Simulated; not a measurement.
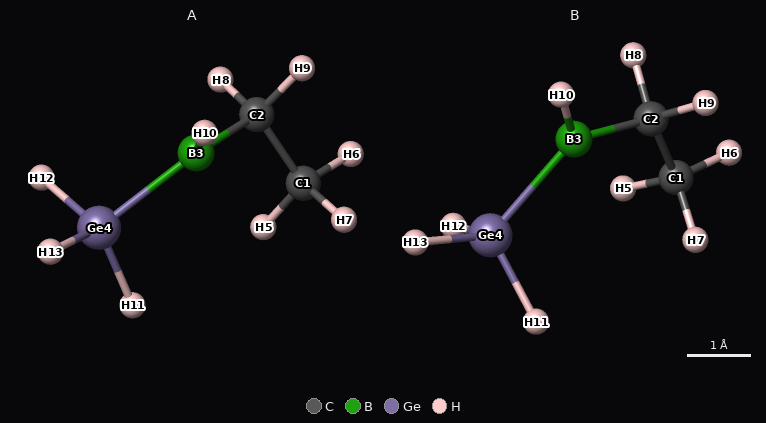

Two geometries of C2H9BGe (coarse preliminary run), drawn at one scale. One is the start of a relaxation, the other its converged end. A ball-and-stick model, seen from a free direction.

Method: RKS PBE-D4/def2-SVP. Settings: force threshold 0.03 eV/Å; at most 200 steps.

> Which geometry has the lower energy?

Structure B is the relaxed one. The start comes from a force field. The largest move after the best rigid fit is that of H12, 0.97 Å. By element the largest moves are H 0.97 Å, C 0.33 Å, B 0.24 Å, Ge 0.18 Å. Near-neighbour distances that change, for instance: Ge4–H13 1.435 → 1.553 Å, B3–Ge4 2.001 → 2.077 Å, C1–H6 1.182 → 1.109 Å, C2–H8 1.067 → 1.126 Å. Among the angles between lasting bonds that change: C1–C2–B3 109.0° → 120.6°, B3–C2–H8 108.3° → 101.0°, H8–C2–H9 107.2° → 101.5°. Among other motions, groups turn about C2–B3 by about 50°. After 21 geometry steps the energy has fallen by 12.7 kcal/mol. The largest force component goes from 2.6 to 0.029 eV/Å. The run took 30 s on 4 threads of Arm Neoverse V1, on a shared host.
